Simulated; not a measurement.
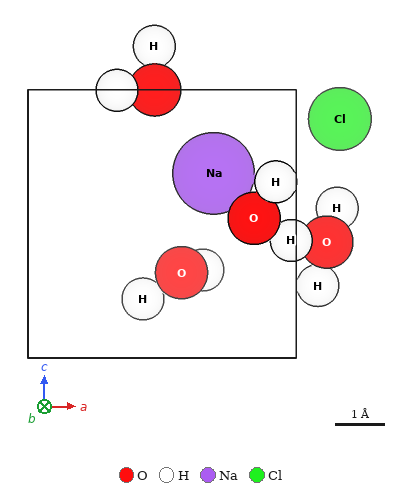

The starting structure (spheres-only view of the cell of the calculation, along the b axis).

# Molecular dynamics of NaH$_{8}$ClO$_{4}$ (part 1 of 2)

System: NaH$_{8}$ClO$_{4}$ (disordered cell, 14 atoms in the cell).
Method: DFT PBE, scalar-relativistic, plane waves, PAW, no spin polarisation.

It belongs to a series of runs on one base structure; here: dynamics from the last frame of the run before.

**The input**
```yaml
accuracy: low
crystal:
  lattice:
    - [5.473704, 0.0, 0.0]
    - [0.0, 5.473704, 0.0]
    - [0.0, 0.0, 5.473704]
  atoms:
    - { symbol: O, position: [0.4728317, 0.27781522, -0.00011502] }
    - { symbol: H, position: [0.47117888, 0.34113719, 0.16258528] }
    - { symbol: H, position: [0.3320151, 0.17876427, -0.00158689] }
    - { symbol: O, position: [0.84360055, 0.13347635, 0.52089482] }
    - { symbol: H, position: [0.92420829, 0.05184399, 0.6570902] }
    - { symbol: H, position: [0.98201653, 0.21448056, 0.43827157] }
    - { symbol: O, position: [1.11466706, 0.51944209, 0.43231533] }
    - { symbol: H, position: [1.0810567, 0.60340778, 0.27023946] }
    - { symbol: H, position: [1.15339648, 0.65220684, 0.55874013] }
    - { symbol: O, position: [0.5726185, 0.75302988, 0.3183162] }
    - { symbol: H, position: [0.65220662, 0.90236573, 0.3280664] }
    - { symbol: H, position: [0.42890444, 0.8026914, 0.22037751] }
    - { symbol: Na, position: [0.69215074, 0.51432686, 0.68863178] }
    - { symbol: Cl, position: [0.16319002, 0.84103949, 0.89174706] }
basis:
  ecutwfc: 420.0
kpoints:
  mp_grid: { grid: [1, 1, 1] }
hamiltonian:
  xc: pbe
scf:
  occupations: { method: fermi_dirac, width: 0.05 }
  lower_state_search: "off"
md:
  timestep: 0.5
  n_steps: 400
  ensemble: npt_langevin
  temperature: 250.0
  initial_velocities: maxwell_boltzmann
  seed: 523701
  friction: 0.005
  pressure: 10.0
  fix_cell: []
```

Hardware: 1 thread of Arm Neoverse V1, 24 GiB of memory available, shared host.

Run as:
```bash
dft run input.yaml --threads 1 --pin off --max-ram 3072MiB --backend cpu --events-out ev --progress --plain --runs-dir out
```

**What the program printed**
```
Warning: md: disabling space-group detection — thermal motion breaks the input geometry's symmetry, so no spatial operation reduces the k-mesh or symmetrises the density; time reversal is kept, so that k and −k are solved as one point where they differ and the mesh holds both, and exact exchange and, on two spinor components, a DFT+U term hold to it where the run has them: on two components no moment then forms, and a state that bears one, which a typed moment (crystal.atoms[].spin; refused beside efield: under a hybrid functional) reaches, can lie lower, under hf by electronvolts; crystal.symmetry.detect: false (a key that needs symmetry detection or time reversal refuses this as the deck is read) with time_reversal: false beside it drops time reversal too
Engine: dft, aarch64-unknown-linux-gnu
Pseudopotentials: kind: paw
Pseudopotential: O, paw, valence charge 6, recommended cutoff 420 eV (normal), O.paw
Pseudopotential: H, paw, valence charge 1, recommended cutoff 420 eV (normal), H.paw
Pseudopotential: Na, paw, valence charge 9, recommended cutoff 420 eV (normal), Na.paw
Pseudopotential: Cl, paw, valence charge 7, recommended cutoff 420 eV (normal), Cl.paw
Functional definition: PBE
  parameter kappa = 0.804
  parameter beta = 0.06672455060314922
  exchange = pbe_x(kappa = kappa, mu = beta*pi^2/3)
  correlation = pbe_c(beta = beta)
Crystal: 14 atoms, lattice volume = 164.000 Å³
Basis set: ecut = 420 eV (smoothed over ±15.0 %; plane waves to 487.9 eV, density to 1951.5 eV), 3959 PW (Γ), exchange–correlation on 80×80×80 points (8 copies of the dense FFT grid, shifted against one another)
Bands: 38, of which v1, the nominal top of the filled ones, is band 24 counted from 1 (23 counted from 0)
Symmetry: 1 space group operations
k-points: 1
Non-local potential: O, projectors of the file, l = 0: 2, l = 1: 2, l = 2: 1
Non-local potential: H, projectors of the file, l = 0: 2, l = 1: 1
Non-local potential: Na, projectors of the file, l = 0: 3, l = 1: 2, l = 2: 1
Non-local potential: Cl, projectors of the file, l = 0: 2, l = 1: 2, l = 2: 2
PAW form: soft (Blöchl's): semilocal exchange-correlation on the pseudo side does not see the compensation charge
PAW one-centre angular grid: O, 110 points (default); XC on 64 Gauss nodes
PAW one-centre angular grid: H, 110 points (default); XC on 64 Gauss nodes
PAW one-centre angular grid: Na, 110 points (default); XC on 64 Gauss nodes
PAW one-centre angular grid: Cl, 110 points (default); XC on 64 Gauss nodes
Initial density: superposition of atomic densities (neutral atoms: chi_scale 0, normalization atom), corrected by the library's trained network
Initial wavefunctions: pseudopotential atomic-orbital guess
Functional: x = pbe(κ = 0.804, μ = 0.2195149727645171), c = pbe(β = 0.06672455060314922)
SCF iter   1: F=—  HF=-4967.052360 eV  |F-HF|=—  |Δ(HF+E_count)|=         —  Δρ=3.55e-3  dr2=2.06e-2  ethr=1.77e-3  ⟨swp⟩=6.0  Hψ=181  notcnv=0  defer=4
preconditioner: auto → Resta (q_TF=auto, 2.223 Å⁻¹)  ε∞=2.1  [insulator: Δε(μ)=4.660 eV  Ē_g=18.405 eV  σ=0.050 eV  W_gap=1.00  n_scr=26 (ndim 8)  ℏωp=19.7 eV  f_vac=0.216  D(μ)=0.00/eV (n_scr^D=0)  ε∞_Penn≈2.1]
SCF iter   2: F=—  HF=-4967.045608 eV  |F-HF|=—  |Δ(HF+E_count)|=   6.75e-3  Δρ=1.54e-3  dr2=3.10e-3  ethr=4.29e-5  ⟨swp⟩=2.0  Hψ=56  notcnv=0  defer=10
SCF iter   3: F=—  HF=-4967.044246 eV  |F-HF|=—  |Δ(HF+E_count)|=   1.36e-3  Δρ=5.20e-4  dr2=5.19e-4  ethr=6.46e-6  ⟨swp⟩=2.0  Hψ=47  notcnv=0  defer=10
SCF iter   4: F=—  HF=-4967.044165 eV  |F-HF|=—  |Δ(HF+E_count)|=   8.18e-5  Δρ=2.79e-4  dr2=1.13e-4  ethr=1.08e-6  ⟨swp⟩=2.0  Hψ=47  notcnv=0  defer=10
SCF iter   5: F=—  HF=-4967.044135 eV  |F-HF|=—  |Δ(HF+E_count)|=   2.92e-5  Δρ=7.48e-5  dr2=6.72e-6  ethr=2.34e-7  ⟨swp⟩=2.0  Hψ=43  notcnv=0  defer=10
SCF iter   6: F=—  HF=-4967.044104 eV  |F-HF|=—  |Δ(HF+E_count)|=   3.18e-5  Δρ=1.97e-5  dr2=5.33e-7  ethr=1.40e-8  ⟨swp⟩=2.0  Hψ=45  notcnv=0  defer=10
SCF iter   7: F=—  HF=-4967.044103 eV  |F-HF|=—  |Δ(HF+E_count)|=   1.42e-7  Δρ=9.66e-6  dr2=1.25e-7  ethr=1.11e-9  ⟨swp⟩=2.0  Hψ=48  notcnv=0  defer=10
SCF iter   8: F=-4967.044103 eV  HF=-4967.044103 eV  |F-HF|=1.34e-10  |Δ(HF+E_count)|=   2.23e-8  Δρ=2.72e-6  dr2=7.97e-9  ethr=2.92e-11  ⟨swp⟩=4.0  Hψ=143  notcnv=0
SCF 1 converged in 8 iterations: F = -4967.044103 eV  dr2 = 7.97e-9
  greatest PAW one-centre occupation: 0.999 electrons in one spin orbital (limit 2), on the Na atom at site 12 (counted from 0), in its partial waves of l = 0
md step     0: t =     0.00 fs  T =   232.1 K  F+E_penalty+E_count = -4967.04410341 eV  E_kin = 0.420095 eV  conserved = -4956.49779983 eV  P_inst = 1.8980 GPa  V = 164.0000 Å³  selection 1  (8 SCF iters)
Crystal: 14 atoms, lattice volume = 163.975 Å³
Initial density: handed on by an earlier stage of this run
Initial wavefunctions: those handed on with the density
iter 1 solved again at ethr=8.52e-6 eV; its pass at ethr=3.10e-3 eV (dr2=4.09e-3 eV) is discarded
SCF iter   1: F=—  HF=-4967.110671 eV  |F-HF|=—  |Δ(HF+E_count)|=         —  Δρ=2.34e-3  dr2=4.19e-3  ethr=8.52e-6  ⟨swp⟩=3.0  Hψ=190  notcnv=0
preconditioner: auto → Resta (q_TF=auto, 2.223 Å⁻¹)  ε∞=2.1  [insulator: Δε(μ)=4.545 eV  Ē_g=18.376 eV  σ=0.050 eV  W_gap=1.00  n_scr=26 (ndim 8)  ℏωp=19.7 eV  f_vac=0.225  D(μ)=0.00/eV (n_scr^D=0)  ε∞_Penn≈2.1]
SCF iter   2: F=—  HF=-4967.109994 eV  |F-HF|=—  |Δ(HF+E_count)|=   6.78e-4  Δρ=1.01e-3  dr2=6.19e-4  ethr=8.52e-6  ⟨swp⟩=2.0  Hψ=57  notcnv=0
SCF iter   3: F=—  HF=-4967.110004 eV  |F-HF|=—  |Δ(HF+E_count)|=   9.93e-6  Δρ=4.37e-4  dr2=1.32e-4  ethr=1.29e-6  ⟨swp⟩=2.0  Hψ=47  notcnv=0
SCF iter   4: F=—  HF=-4967.110027 eV  |F-HF|=—  |Δ(HF+E_count)|=   2.32e-5  Δρ=5.65e-5  dr2=6.27e-6  ethr=2.75e-7  ⟨swp⟩=3.0  Hψ=67  notcnv=0
SCF iter   5: F=—  HF=-4967.109997 eV  |F-HF|=—  |Δ(HF+E_count)|=   2.94e-5  Δρ=4.00e-5  dr2=2.12e-6  ethr=1.31e-8  ⟨swp⟩=2.0  Hψ=53  notcnv=0
SCF iter   6: F=—  HF=-4967.109997 eV  |F-HF|=—  |Δ(HF+E_count)|=   3.43e-7  Δρ=1.04e-5  dr2=1.25e-7  ethr=4.41e-9  ⟨swp⟩=2.0  Hψ=53  notcnv=0
SCF iter   7: F=-4967.109997 eV  HF=-4967.109997 eV  |F-HF|=2.35e-9  |Δ(HF+E_count)|=   4.24e-8  Δρ=2.26e-6  dr2=6.59e-9  ethr=2.92e-11  ⟨swp⟩=4.0  Hψ=143  notcnv=0
SCF 2 converged in 7 iterations: F = -4967.109997 eV  dr2 = 6.59e-9
md step     1: t =     0.50 fs  T =   275.4 K  F+E_penalty+E_count = -4967.10999706 eV  E_kin = 0.498401 eV  conserved = -4956.50013382 eV  P_inst = 1.7066 GPa  V = 163.9753 Å³  selection 1  (7 SCF iters)
[... from here on the SCF iterations and repeated set-up lines of each step are left out, up to the last step ...]
md step     2: t =     1.00 fs  T =   311.3 K  F+E_penalty+E_count = -4967.17237781 eV  E_kin = 0.563352 eV  conserved = -4956.50167370 eV  P_inst = 1.4297 GPa  V = 163.9068 Å³  selection 1  (7 SCF iters)
md step     3: t =     1.50 fs  T =   329.9 K  F+E_penalty+E_count = -4967.20186812 eV  E_kin = 0.597035 eV  conserved = -4956.50258774 eV  P_inst = 1.1606 GPa  V = 163.7963 Å³  selection 1  (7 SCF iters)
md step     4: t =     2.00 fs  T =   313.1 K  F+E_penalty+E_count = -4967.18641735 eV  E_kin = 0.566520 eV  conserved = -4956.50179917 eV  P_inst = 0.9315 GPa  V = 163.6454 Å³  selection 1  (7 SCF iters)
md step     5: t =     2.50 fs  T =   282.0 K  F+E_penalty+E_count = -4967.13569344 eV  E_kin = 0.510395 eV  conserved = -4956.50030284 eV  P_inst = 0.7630 GPa  V = 163.4590 Å³  selection 1  (5 SCF iters)
md step     6: t =     3.00 fs  T =   243.2 K  F+E_penalty+E_count = -4967.07166078 eV  E_kin = 0.440166 eV  conserved = -4956.49866636 eV  P_inst = 0.6409 GPa  V = 163.2379 Å³  selection 1  (5 SCF iters)
md step     7: t =     3.50 fs  T =   217.4 K  F+E_penalty+E_count = -4967.01538675 eV  E_kin = 0.393335 eV  conserved = -4956.49774711 eV  P_inst = 0.5957 GPa  V = 162.9770 Å³  selection 1  (4 SCF iters)
md step     8: t =     4.00 fs  T =   196.5 K  F+E_penalty+E_count = -4966.98045186 eV  E_kin = 0.355668 eV  conserved = -4956.49740982 eV  P_inst = 0.5980 GPa  V = 162.6718 Å³  selection 1  (4 SCF iters)
md step     9: t =     4.50 fs  T =   196.3 K  F+E_penalty+E_count = -4966.97445444 eV  E_kin = 0.355289 eV  conserved = -4956.49778194 eV  P_inst = 0.6291 GPa  V = 162.3241 Å³  selection 1  (5 SCF iters)
md step    10: t =     5.00 fs  T =   209.9 K  F+E_penalty+E_count = -4966.99258746 eV  E_kin = 0.379879 eV  conserved = -4956.49848287 eV  P_inst = 0.6889 GPa  V = 161.9427 Å³  selection 1  (7 SCF iters)
md step    11: t =     5.50 fs  T =   234.2 K  F+E_penalty+E_count = -4967.02201659 eV  E_kin = 0.423783 eV  conserved = -4956.49952620 eV  P_inst = 0.7950 GPa  V = 161.5275 Å³  selection 1  (5 SCF iters)
md step    12: t =     6.00 fs  T =   238.1 K  F+E_penalty+E_count = -4967.04717072 eV  E_kin = 0.430945 eV  conserved = -4956.50015130 eV  P_inst = 0.9367 GPa  V = 161.0763 Å³  selection 1  (5 SCF iters)
md step    13: t =     6.50 fs  T =   243.1 K  F+E_penalty+E_count = -4967.05606975 eV  E_kin = 0.439946 eV  conserved = -4956.50042531 eV  P_inst = 1.1603 GPa  V = 160.5942 Å³  selection 1  (5 SCF iters)
md step    14: t =     7.00 fs  T =   238.8 K  F+E_penalty+E_count = -4967.04552645 eV  E_kin = 0.432061 eV  conserved = -4956.50018613 eV  P_inst = 1.4312 GPa  V = 160.0756 Å³  selection 1  (5 SCF iters)
md step    15: t =     7.50 fs  T =   232.0 K  F+E_penalty+E_count = -4967.01867547 eV  E_kin = 0.419792 eV  conserved = -4956.49948845 eV  P_inst = 1.7291 GPa  V = 159.5229 Å³  selection 1  (5 SCF iters)
md step    16: t =     8.00 fs  T =   221.1 K  F+E_penalty+E_count = -4966.98632414 eV  E_kin = 0.400021 eV  conserved = -4956.49866943 eV  P_inst = 2.0195 GPa  V = 158.9470 Å³  selection 1  (5 SCF iters)
md step    17: t =     8.50 fs  T =   212.9 K  F+E_penalty+E_count = -4966.96476470 eV  E_kin = 0.385353 eV  conserved = -4956.49758426 eV  P_inst = 2.2498 GPa  V = 158.3461 Å³  selection 1  (5 SCF iters)
md step    18: t =     9.00 fs  T =   213.7 K  F+E_penalty+E_count = -4966.96901776 eV  E_kin = 0.386798 eV  conserved = -4956.49752045 eV  P_inst = 2.3744 GPa  V = 157.7136 Å³  selection 1  (5 SCF iters)
md step    19: t =     9.50 fs  T =   245.8 K  F+E_penalty+E_count = -4967.00177147 eV  E_kin = 0.444865 eV  conserved = -4956.49858070 eV  P_inst = 2.4028 GPa  V = 157.0569 Å³  selection 1  (4 SCF iters)
md step    20: t =    10.00 fs  T =   272.9 K  F+E_penalty+E_count = -4967.04731057 eV  E_kin = 0.493805 eV  conserved = -4956.50008438 eV  P_inst = 2.3146 GPa  V = 156.3822 Å³  selection 1  (7 SCF iters)
md step    21: t =    10.50 fs  T =   304.3 K  F+E_penalty+E_count = -4967.08373205 eV  E_kin = 0.550736 eV  conserved = -4956.50122772 eV  P_inst = 2.1712 GPa  V = 155.6868 Å³  selection 1  (5 SCF iters)
md step    22: t =    11.00 fs  T =   305.2 K  F+E_penalty+E_count = -4967.09681622 eV  E_kin = 0.552232 eV  conserved = -4956.50105788 eV  P_inst = 1.9806 GPa  V = 154.9753 Å³  selection 1  (5 SCF iters)
md step    23: t =    11.50 fs  T =   303.7 K  F+E_penalty+E_count = -4967.08679247 eV  E_kin = 0.549513 eV  conserved = -4956.50043156 eV  P_inst = 1.8286 GPa  V = 154.2486 Å³  selection 1  (4 SCF iters)
md step    24: t =    12.00 fs  T =   293.0 K  F+E_penalty+E_count = -4967.06416971 eV  E_kin = 0.530197 eV  conserved = -4956.49987910 eV  P_inst = 1.7241 GPa  V = 153.4980 Å³  selection 1  (4 SCF iters)
md step    25: t =    12.50 fs  T =   280.5 K  F+E_penalty+E_count = -4967.03738178 eV  E_kin = 0.507613 eV  conserved = -4956.49938593 eV  P_inst = 1.6703 GPa  V = 152.7180 Å³  selection 1  (5 SCF iters)
md step    26: t =    13.00 fs  T =   270.3 K  F+E_penalty+E_count = -4967.01459000 eV  E_kin = 0.489134 eV  conserved = -4956.49890879 eV  P_inst = 1.6605 GPa  V = 151.9118 Å³  selection 1  (5 SCF iters)
md step    27: t =    13.50 fs  T =   268.3 K  F+E_penalty+E_count = -4967.00098374 eV  E_kin = 0.485576 eV  conserved = -4956.49886224 eV  P_inst = 1.6841 GPa  V = 151.0799 Å³  selection 1  (4 SCF iters)
md step    28: t =    14.00 fs  T =   269.9 K  F+E_penalty+E_count = -4966.99688313 eV  E_kin = 0.488464 eV  conserved = -4956.49877956 eV  P_inst = 1.7547 GPa  V = 150.2282 Å³  selection 1  (5 SCF iters)
```

Timing: the PBE dynamics run behind this (14 atoms in its input) took 5.8 min (wall time) on one thread of Arm Neoverse V1. The machine was shared with other jobs. The program was a development build.
